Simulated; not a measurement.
SiHBrClF₃: molecular dynamics (part 1 of 3)

The run: molecular dynamics of SiHBrClF₃. Method and program: RKS B3LYP-D4/def2-SVP.

It belongs to a series of runs on one base structure; here: dynamics from the highest image of the converged band. Figures and captions count atoms from 1; the log counts them from 0 in places.

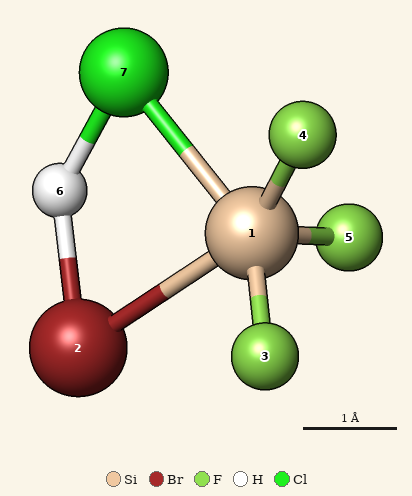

The structure as given in the input (ball-and-stick view, seen at a tilt; atoms are numbered from 1 in the order of the input). Bond lengths as drawn: Br–H 1.71 Å, Br–Si 2.52 Å, Cl–H 1.55 Å, Cl–Si 2.33 Å and F–Si 1.60 to 1.61 Å.

The input:
```yaml
crystal:
  periodic: [false, false, false]
  atoms:
    - { symbol: Si, position_ang: [-0.475577, -0.063696, -0.396989] }
    - { symbol: Br, position_ang: [1.670685, -1.16569, 0.329188] }
    - { symbol: F, position_ang: [-0.2794, -0.881387, -1.772969] }
    - { symbol: F, position_ang: [-1.298734, 1.181593, -1.007787] }
    - { symbol: F, position_ang: [-1.450823, -0.86374, 0.586113] }
    - { symbol: H, position_ang: [1.421227, 0.307853, 1.160808] }
    - { symbol: Cl, position_ang: [0.412622, 1.485165, 1.101636] }
basis:
  gaussian: { orbitals: def2-SVP }
hamiltonian:
  xc: b3lyp
  dispersion: d4
md:
  timestep: 0.5
  n_steps: 190
  ensemble: nve
  temperature: 100.0
  initial_velocities: maxwell_boltzmann
  seed: 5588
```

Run as:
```bash
dft run input.yaml --threads 2 --pin off --max-ram 3072MiB --backend cpu --events-out ev --progress --plain --runs-dir out
```

Log:
```
Engine: dft, aarch64-unknown-linux-gnu
Functional definition: B3LYP
  parameter a0 = 0.2
  parameter ax = 0.72
  parameter ac = 0.81
  exchange = (1 - a0 - ax)*slater_x + ax*b88_x + a0*exact_x
  correlation = (1 - ac)*vwn_rpa_c + ac*lyp_c
1141 factors; integrals over basis functions are off by at most 3.3e-4 eV
mean field evaluation 1: about -98594.0445 eV, gradient 5.3e1 eV
mean field evaluation 2: about -98587.1125 eV, gradient 8.7e1 eV
mean field evaluation 4: about -98598.4078 eV, gradient 1.2e0 eV
mean field evaluation 8: about -98598.4199 eV, gradient 1.8e-2 eV
mean field -98598.41994034 eV, -3623.4251003981 hartree, gradient 1.8e-5 eV, S^2 0.000000; 0 other end points of the search recorded, 0 dependent functions left out
the calculation of the forces begins
reference -98598.42016150 eV, -3623.4251085255 hartree; 47, 47 occupied and 68, 68 virtual orbitals, 1141 factors
md step     0: t =     0.00 fs  T =   100.0 K  F+E_penalty+E_count = -98598.79157484 eV  E_kin = 0.064630 eV  conserved = -98598.72694484 eV  (26 SCF iters)
these checks for a lower state are left out or cut short: starts, cluster_reference, orbital_swaps, neighbouring_geometries, increment
1141 factors; integrals over basis functions are off by at most 3.3e-4 eV
mean field evaluation 16: about -98598.4105 eV, gradient 2.3e-1 eV
mean field -98598.41971584 eV, -3623.4250921479 hartree, gradient 2.3e-5 eV, S^2 0.000000; 0 other end points of the search recorded, 0 dependent functions left out
the calculation of the forces begins
reference -98598.41993699 eV, -3623.4251002750 hartree; 47, 47 occupied and 68, 68 virtual orbitals, 1141 factors
md step     1: t =     0.50 fs  T =    99.8 K  F+E_penalty+E_count = -98598.79144002 eV  E_kin = 0.064495 eV  conserved = -98598.72694476 eV  (24 SCF iters)
[... from here on the SCF iterations and repeated set-up lines of each step are left out, up to the last step ...]
md step     2: t =     1.00 fs  T =    99.2 K  F+E_penalty+E_count = -98598.79104931 eV  E_kin = 0.064105 eV  conserved = -98598.72694419 eV  (24 SCF iters)
md step     3: t =     1.50 fs  T =    98.2 K  F+E_penalty+E_count = -98598.79041259 eV  E_kin = 0.063469 eV  conserved = -98598.72694309 eV  (24 SCF iters)
md step     4: t =     2.00 fs  T =    96.9 K  F+E_penalty+E_count = -98598.78954784 eV  E_kin = 0.062606 eV  conserved = -98598.72694152 eV  (24 SCF iters)
md step     5: t =     2.50 fs  T =    95.2 K  F+E_penalty+E_count = -98598.78848075 eV  E_kin = 0.061541 eV  conserved = -98598.72693952 eV  (24 SCF iters)
md step     6: t =     3.00 fs  T =    93.3 K  F+E_penalty+E_count = -98598.78724409 eV  E_kin = 0.060307 eV  conserved = -98598.72693719 eV  (24 SCF iters)
md step     7: t =     3.50 fs  T =    91.2 K  F+E_penalty+E_count = -98598.78587664 eV  E_kin = 0.058942 eV  conserved = -98598.72693450 eV  (24 SCF iters)
md step     8: t =     4.00 fs  T =    89.0 K  F+E_penalty+E_count = -98598.78442234 eV  E_kin = 0.057491 eV  conserved = -98598.72693154 eV  (24 SCF iters)
md step     9: t =     4.50 fs  T =    86.6 K  F+E_penalty+E_count = -98598.78292898 eV  E_kin = 0.056001 eV  conserved = -98598.72692842 eV  (24 SCF iters)
md step    10: t =     5.00 fs  T =    84.4 K  F+E_penalty+E_count = -98598.78144682 eV  E_kin = 0.054521 eV  conserved = -98598.72692541 eV  (25 SCF iters)
md step    11: t =     5.50 fs  T =    82.2 K  F+E_penalty+E_count = -98598.78002651 eV  E_kin = 0.053104 eV  conserved = -98598.72692229 eV  (25 SCF iters)
md step    12: t =     6.00 fs  T =    80.1 K  F+E_penalty+E_count = -98598.77871855 eV  E_kin = 0.051799 eV  conserved = -98598.72691927 eV  (25 SCF iters)
md step    13: t =     6.50 fs  T =    78.4 K  F+E_penalty+E_count = -98598.77757130 eV  E_kin = 0.050655 eV  conserved = -98598.72691651 eV  (24 SCF iters)
md step    14: t =     7.00 fs  T =    76.9 K  F+E_penalty+E_count = -98598.77662953 eV  E_kin = 0.049716 eV  conserved = -98598.72691399 eV  (24 SCF iters)
md step    15: t =     7.50 fs  T =    75.8 K  F+E_penalty+E_count = -98598.77593364 eV  E_kin = 0.049022 eV  conserved = -98598.72691181 eV  (24 SCF iters)
md step    16: t =     8.00 fs  T =    75.2 K  F+E_penalty+E_count = -98598.77551852 eV  E_kin = 0.048608 eV  conserved = -98598.72691002 eV  (24 SCF iters)
md step    17: t =     8.50 fs  T =    75.0 K  F+E_penalty+E_count = -98598.77541294 eV  E_kin = 0.048504 eV  conserved = -98598.72690862 eV  (24 SCF iters)
md step    18: t =     9.00 fs  T =    75.4 K  F+E_penalty+E_count = -98598.77563920 eV  E_kin = 0.048732 eV  conserved = -98598.72690759 eV  (24 SCF iters)
md step    19: t =     9.50 fs  T =    76.3 K  F+E_penalty+E_count = -98598.77621326 eV  E_kin = 0.049306 eV  conserved = -98598.72690701 eV  (24 SCF iters)
md step    20: t =    10.00 fs  T =    77.7 K  F+E_penalty+E_count = -98598.77714460 eV  E_kin = 0.050238 eV  conserved = -98598.72690680 eV  (24 SCF iters)
md step    21: t =    10.50 fs  T =    79.7 K  F+E_penalty+E_count = -98598.77843689 eV  E_kin = 0.051530 eV  conserved = -98598.72690698 eV  (27 SCF iters)
md step    22: t =    11.00 fs  T =    82.3 K  F+E_penalty+E_count = -98598.78008845 eV  E_kin = 0.053181 eV  conserved = -98598.72690744 eV  (25 SCF iters)
md step    23: t =    11.50 fs  T =    85.4 K  F+E_penalty+E_count = -98598.78209273 eV  E_kin = 0.055185 eV  conserved = -98598.72690796 eV  (25 SCF iters)
md step    24: t =    12.00 fs  T =    89.0 K  F+E_penalty+E_count = -98598.78443979 eV  E_kin = 0.057531 eV  conserved = -98598.72690895 eV  (25 SCF iters)
md step    25: t =    12.50 fs  T =    93.2 K  F+E_penalty+E_count = -98598.78711539 eV  E_kin = 0.060205 eV  conserved = -98598.72691017 eV  (25 SCF iters)
md step    26: t =    13.00 fs  T =    97.8 K  F+E_penalty+E_count = -98598.79010217 eV  E_kin = 0.063190 eV  conserved = -98598.72691171 eV  (25 SCF iters)
md step    27: t =    13.50 fs  T =   102.8 K  F+E_penalty+E_count = -98598.79337912 eV  E_kin = 0.066466 eV  conserved = -98598.72691350 eV  (25 SCF iters)
md step    28: t =    14.00 fs  T =   108.3 K  F+E_penalty+E_count = -98598.79692125 eV  E_kin = 0.070006 eV  conserved = -98598.72691553 eV  (25 SCF iters)
md step    29: t =    14.50 fs  T =   114.2 K  F+E_penalty+E_count = -98598.80069935 eV  E_kin = 0.073781 eV  conserved = -98598.72691832 eV  (27 SCF iters)
md step    30: t =    15.00 fs  T =   120.3 K  F+E_penalty+E_count = -98598.80467728 eV  E_kin = 0.077756 eV  conserved = -98598.72692126 eV  (27 SCF iters)
md step    31: t =    15.50 fs  T =   126.7 K  F+E_penalty+E_count = -98598.80881403 eV  E_kin = 0.081889 eV  conserved = -98598.72692529 eV  (27 SCF iters)
md step    32: t =    16.00 fs  T =   133.3 K  F+E_penalty+E_count = -98598.81306036 eV  E_kin = 0.086130 eV  conserved = -98598.72692993 eV  (27 SCF iters)
md step    33: t =    16.50 fs  T =   139.9 K  F+E_penalty+E_count = -98598.81736141 eV  E_kin = 0.090426 eV  conserved = -98598.72693502 eV  (27 SCF iters)
md step    34: t =    17.00 fs  T =   146.6 K  F+E_penalty+E_count = -98598.82165871 eV  E_kin = 0.094719 eV  conserved = -98598.72694005 eV  (26 SCF iters)
md step    35: t =    17.50 fs  T =   153.1 K  F+E_penalty+E_count = -98598.82589613 eV  E_kin = 0.098951 eV  conserved = -98598.72694486 eV  (26 SCF iters)
md step    36: t =    18.00 fs  T =   159.5 K  F+E_penalty+E_count = -98598.83002680 eV  E_kin = 0.103078 eV  conserved = -98598.72694853 eV  (26 SCF iters)
md step    37: t =    18.50 fs  T =   165.7 K  F+E_penalty+E_count = -98598.83402474 eV  E_kin = 0.107075 eV  conserved = -98598.72695020 eV  (26 SCF iters)
md step    38: t =    19.00 fs  T =   171.7 K  F+E_penalty+E_count = -98598.83789698 eV  E_kin = 0.110948 eV  conserved = -98598.72694896 eV  (26 SCF iters)
md step    39: t =    19.50 fs  T =   177.6 K  F+E_penalty+E_count = -98598.84169558 eV  E_kin = 0.114751 eV  conserved = -98598.72694418 eV  (26 SCF iters)
md step    40: t =    20.00 fs  T =   183.5 K  F+E_penalty+E_count = -98598.84552523 eV  E_kin = 0.118589 eV  conserved = -98598.72693582 eV  (26 SCF iters)
md step    41: t =    20.50 fs  T =   189.7 K  F+E_penalty+E_count = -98598.84954219 eV  E_kin = 0.122618 eV  conserved = -98598.72692434 eV  (27 SCF iters)
md step    42: t =    21.00 fs  T =   196.6 K  F+E_penalty+E_count = -98598.85394246 eV  E_kin = 0.127031 eV  conserved = -98598.72691179 eV  (29 SCF iters)
md step    43: t =    21.50 fs  T =   204.3 K  F+E_penalty+E_count = -98598.85893405 eV  E_kin = 0.132034 eV  conserved = -98598.72690037 eV  (27 SCF iters)
md step    44: t =    22.00 fs  T =   213.2 K  F+E_penalty+E_count = -98598.86470051 eV  E_kin = 0.137808 eV  conserved = -98598.72689292 eV  (27 SCF iters)
md step    45: t =    22.50 fs  T =   223.5 K  F+E_penalty+E_count = -98598.87135878 eV  E_kin = 0.144467 eV  conserved = -98598.72689175 eV  (27 SCF iters)
md step    46: t =    23.00 fs  T =   235.2 K  F+E_penalty+E_count = -98598.87892449 eV  E_kin = 0.152026 eV  conserved = -98598.72689820 eV  (27 SCF iters)
md step    47: t =    23.50 fs  T =   248.2 K  F+E_penalty+E_count = -98598.88729426 eV  E_kin = 0.160382 eV  conserved = -98598.72691189 eV  (27 SCF iters)
md step    48: t =    24.00 fs  T =   262.0 K  F+E_penalty+E_count = -98598.89625393 eV  E_kin = 0.169323 eV  conserved = -98598.72693064 eV  (27 SCF iters)
md step    49: t =    24.50 fs  T =   276.3 K  F+E_penalty+E_count = -98598.90551333 eV  E_kin = 0.178562 eV  conserved = -98598.72695099 eV  (27 SCF iters)
md step    50: t =    25.00 fs  T =   290.6 K  F+E_penalty+E_count = -98598.91476106 eV  E_kin = 0.187792 eV  conserved = -98598.72696894 eV  (27 SCF iters)
md step    51: t =    25.50 fs  T =   304.4 K  F+E_penalty+E_count = -98598.92372674 eV  E_kin = 0.196746 eV  conserved = -98598.72698091 eV  (27 SCF iters)
md step    52: t =    26.00 fs  T =   317.6 K  F+E_penalty+E_count = -98598.93223607 eV  E_kin = 0.205252 eV  conserved = -98598.72698414 eV  (27 SCF iters)
md step    53: t =    26.50 fs  T =   330.0 K  F+E_penalty+E_count = -98598.94024886 eV  E_kin = 0.213270 eV  conserved = -98598.72697868 eV  (27 SCF iters, 3 dispersion substeps)
md step    54: t =    27.00 fs  T =   341.8 K  F+E_penalty+E_count = -98598.94786732 eV  E_kin = 0.220902 eV  conserved = -98598.72696520 eV  (27 SCF iters, 3 dispersion substeps)
md step    55: t =    27.50 fs  T =   353.4 K  F+E_penalty+E_count = -98598.95532121 eV  E_kin = 0.228375 eV  conserved = -98598.72694603 eV  (27 SCF iters, 3 dispersion substeps)
md step    56: t =    28.00 fs  T =   365.2 K  F+E_penalty+E_count = -98598.96292869 eV  E_kin = 0.236004 eV  conserved = -98598.72692463 eV  (26 SCF iters, 3 dispersion substeps)
md step    57: t =    28.50 fs  T =   377.7 K  F+E_penalty+E_count = -98598.97104125 eV  E_kin = 0.244137 eV  conserved = -98598.72690436 eV  (26 SCF iters, 3 dispersion substeps)
md step    58: t =    29.00 fs  T =   391.6 K  F+E_penalty+E_count = -98598.97998467 eV  E_kin = 0.253095 eV  conserved = -98598.72688995 eV  (26 SCF iters, 3 dispersion substeps)
md step    59: t =    29.50 fs  T =   407.1 K  F+E_penalty+E_count = -98598.98999708 eV  E_kin = 0.263113 eV  conserved = -98598.72688390 eV  (26 SCF iters, 3 dispersion substeps)
md step    60: t =    30.00 fs  T =   424.4 K  F+E_penalty+E_count = -98599.00118279 eV  E_kin = 0.274295 eV  conserved = -98598.72688796 eV  (29 SCF iters, 3 dispersion substeps)
md step    61: t =    30.50 fs  T =   443.4 K  F+E_penalty+E_count = -98599.01348208 eV  E_kin = 0.286579 eV  conserved = -98598.72690263 eV  (29 SCF iters, 3 dispersion substeps)
md step    62: t =    31.00 fs  T =   463.8 K  F+E_penalty+E_count = -98599.02666552 eV  E_kin = 0.299739 eV  conserved = -98598.72692649 eV  (29 SCF iters, 3 dispersion substeps)
md step    63: t =    31.50 fs  T =   484.9 K  F+E_penalty+E_count = -98599.04035799 eV  E_kin = 0.313402 eV  conserved = -98598.72695609 eV  (29 SCF iters, 3 dispersion substeps)
md step    64: t =    32.00 fs  T =   506.1 K  F+E_penalty+E_count = -98599.05409351 eV  E_kin = 0.327107 eV  conserved = -98598.72698622 eV  (28 SCF iters, 3 dispersion substeps)
md step    65: t =    32.50 fs  T =   526.7 K  F+E_penalty+E_count = -98599.06739749 eV  E_kin = 0.340387 eV  conserved = -98598.72701082 eV  (29 SCF iters, 3 dispersion substeps)
md step    66: t =    33.00 fs  T =   546.0 K  F+E_penalty+E_count = -98599.07988411 eV  E_kin = 0.352860 eV  conserved = -98598.72702364 eV  (29 SCF iters, 3 dispersion substeps)
md step    67: t =    33.50 fs  T =   563.7 K  F+E_penalty+E_count = -98599.09135031 eV  E_kin = 0.364330 eV  conserved = -98598.72702007 eV  (29 SCF iters, 3 dispersion substeps)
md step    68: t =    34.00 fs  T =   580.0 K  F+E_penalty+E_count = -98599.10184075 eV  E_kin = 0.374840 eV  conserved = -98598.72700058 eV  (29 SCF iters, 3 dispersion substeps)
md step    69: t =    34.50 fs  T =   595.2 K  F+E_penalty+E_count = -98599.11165070 eV  E_kin = 0.384682 eV  conserved = -98598.72696865 eV  (29 SCF iters, 3 dispersion substeps)
md step    70: t =    35.00 fs  T =   610.1 K  F+E_penalty+E_count = -98599.12126267 eV  E_kin = 0.394329 eV  conserved = -98598.72693327 eV  (29 SCF iters, 3 dispersion substeps)
md step    71: t =    35.50 fs  T =   625.6 K  F+E_penalty+E_count = -98599.13121354 eV  E_kin = 0.404309 eV  conserved = -98598.72690464 eV  (29 SCF iters, 3 dispersion substeps)
md step    72: t =    36.00 fs  T =   642.2 K  F+E_penalty+E_count = -98599.14193548 eV  E_kin = 0.415043 eV  conserved = -98598.72689223 eV  (29 SCF iters, 3 dispersion substeps)
md step    73: t =    36.50 fs  T =   660.2 K  F+E_penalty+E_count = -98599.15361689 eV  E_kin = 0.426717 eV  conserved = -98598.72690014 eV  (29 SCF iters, 3 dispersion substeps)
md step    74: t =    37.00 fs  T =   679.6 K  F+E_penalty+E_count = -98599.16614101 eV  E_kin = 0.439213 eV  conserved = -98598.72692823 eV  (29 SCF iters, 3 dispersion substeps)
md step    75: t =    37.50 fs  T =   699.6 K  F+E_penalty+E_count = -98599.17911195 eV  E_kin = 0.452147 eV  conserved = -98598.72696455 eV  (29 SCF iters, 3 dispersion substeps)
md step    76: t =    38.00 fs  T =   719.5 K  F+E_penalty+E_count = -98599.19198909 eV  E_kin = 0.464988 eV  conserved = -98598.72700146 eV  (29 SCF iters, 3 dispersion substeps)
md step    77: t =    38.50 fs  T =   738.4 K  F+E_penalty+E_count = -98599.20423870 eV  E_kin = 0.477211 eV  conserved = -98598.72702725 eV  (29 SCF iters, 3 dispersion substeps)
md step    78: t =    39.00 fs  T =   755.8 K  F+E_penalty+E_count = -98599.21549241 eV  E_kin = 0.488456 eV  conserved = -98598.72703661 eV  (29 SCF iters, 3 dispersion substeps)
md step    79: t =    39.50 fs  T =   771.5 K  F+E_penalty+E_count = -98599.22563872 eV  E_kin = 0.498610 eV  conserved = -98598.72702831 eV  (29 SCF iters, 3 dispersion substeps)
md step    80: t =    40.00 fs  T =   785.8 K  F+E_penalty+E_count = -98599.23484307 eV  E_kin = 0.507838 eV  conserved = -98598.72700500 eV  (28 SCF iters, 3 dispersion substeps)
md step    81: t =    40.50 fs  T =   799.2 K  F+E_penalty+E_count = -98599.24350099 eV  E_kin = 0.516528 eV  conserved = -98598.72697319 eV  (29 SCF iters, 3 dispersion substeps)
md step    82: t =    41.00 fs  T =   812.6 K  F+E_penalty+E_count = -98599.25214240 eV  E_kin = 0.525203 eV  conserved = -98598.72693975 eV  (28 SCF iters, 3 dispersion substeps)
md step    83: t =    41.50 fs  T =   826.9 K  F+E_penalty+E_count = -98599.26132008 eV  E_kin = 0.534409 eV  conserved = -98598.72691125 eV  (29 SCF iters, 3 dispersion substeps)
md step    84: t =    42.00 fs  T =   842.7 K  F+E_penalty+E_count = -98599.27150282 eV  E_kin = 0.544610 eV  conserved = -98598.72689298 eV  (28 SCF iters, 3 dispersion substeps)
md step    85: t =    42.50 fs  T =   860.4 K  F+E_penalty+E_count = -98599.28299095 eV  E_kin = 0.556103 eV  conserved = -98598.72688813 eV  (29 SCF iters, 3 dispersion substeps)
md step    86: t =    43.00 fs  T =   880.3 K  F+E_penalty+E_count = -98599.29586455 eV  E_kin = 0.568967 eV  conserved = -98598.72689768 eV  (29 SCF iters, 3 dispersion substeps)
md step    87: t =    43.50 fs  T =   902.1 K  F+E_penalty+E_count = -98599.30996602 eV  E_kin = 0.583048 eV  conserved = -98598.72691759 eV  (29 SCF iters, 3 dispersion substeps)
md step    88: t =    44.00 fs  T =   925.2 K  F+E_penalty+E_count = -98599.32493421 eV  E_kin = 0.597985 eV  conserved = -98598.72694933 eV  (29 SCF iters, 3 dispersion substeps)
```

The B3LYP-D4/def2-SVP dynamics run behind this (7 atoms in its input) took 9.7 min of wall time on 2 threads of Arm Neoverse V2, with a peak memory of 0.3 GiB. The host was shared, so the time is rough. The program was a development build.
